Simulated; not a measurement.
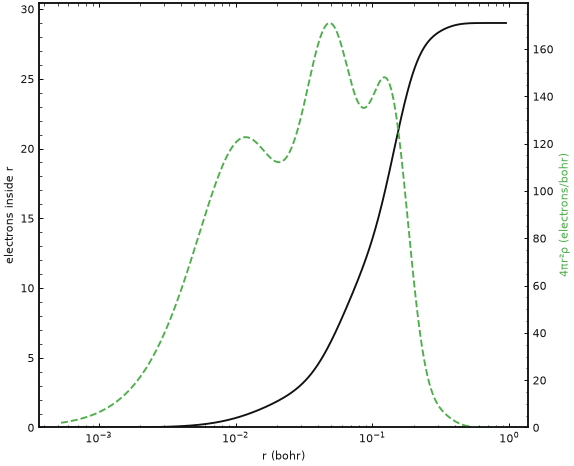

The americium ion Am⁶⁶⁺ in the configuration [Ar] 3d10 4s1 (high spin). The calculation used the in-house radial solver at this level: non-relativistic Kohn-Sham, exchange-only B88, spin-polarised, spherical densities, point nucleus.

The plot shows the number of electrons inside radius r (solid) and the radial density 4πr²ρ (dashed).

### Describe it and give its main numbers.

The count levels off at 29 electrons. Half of them lie within 0.107 bohr, 90 % within 0.210 bohr and 99 % within 0.363 bohr. The radial density has minima at 0.0207 and 0.0865 bohr, where the count stands at 1.9 and 11.7; these part the shells that the density resolves.

The run behind this took 0.2 s on one thread (processor not recorded).
